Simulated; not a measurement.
| atom | x (Å) | y (Å) | z (Å) |
| --- | --- | --- | --- |
| Si | -0.0783 | 0.2769 | 0.6702 |
| F | -0.8643 | -0.9128 | -1.8175 |
| C | 1.1041 | 0.1478 | -0.6109 |
| H | 0.1802 | -0.5865 | -1.3461 |
| O | -1.6164 | 0.1883 | 0.2770 |
| O | 0.1955 | 0.2317 | 2.2529 |
| H | 2.0946 | -0.2106 | -0.3466 |
| H | 1.1368 | 1.0262 | -1.2570 |
| H | -1.6017 | -0.2246 | -0.6589 |
| H | -0.5505 | 0.0636 | 2.8368 |

A transition-state structure; geometry: PBE0-D4/def2-TZVP.

These are results of an electronic-structure code, RKS PBE0-D4/def2-TZVPP, not measurements.

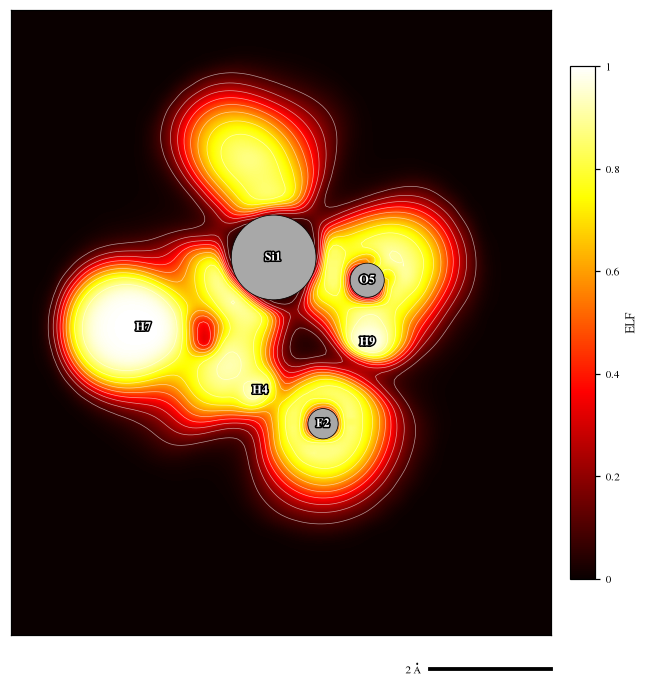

CH₄O₂Si···F···H. ELF on the plane of atoms Si1, O5 and H9. Grey discs cover the atomic cores.

Q: Describe what can be read from this map.

A: The section cuts through Si, F, H and O sites. F2···H4 (1.19 Å): the ELF climbs to about 0.85 towards the hydrogen, whose own shell it is. Si–O (1.59 Å): the ELF peaks at about 0.85 between the atoms (a polar covalent bond). The ELF also peaks beside O5 and O6, away from the bonds: lone-pair regions.

Cost: the PBE0-D4/def2-TZVPP run behind this (10 atoms in its input) took 2.8 s on 4 threads of Arm Neoverse V1. Command: `dft run in.yaml --threads 4 --pin off --events-out ev --progress --plain --max-ram 9574MiB`. The host was shared, so the time is rough. The program was a development build.
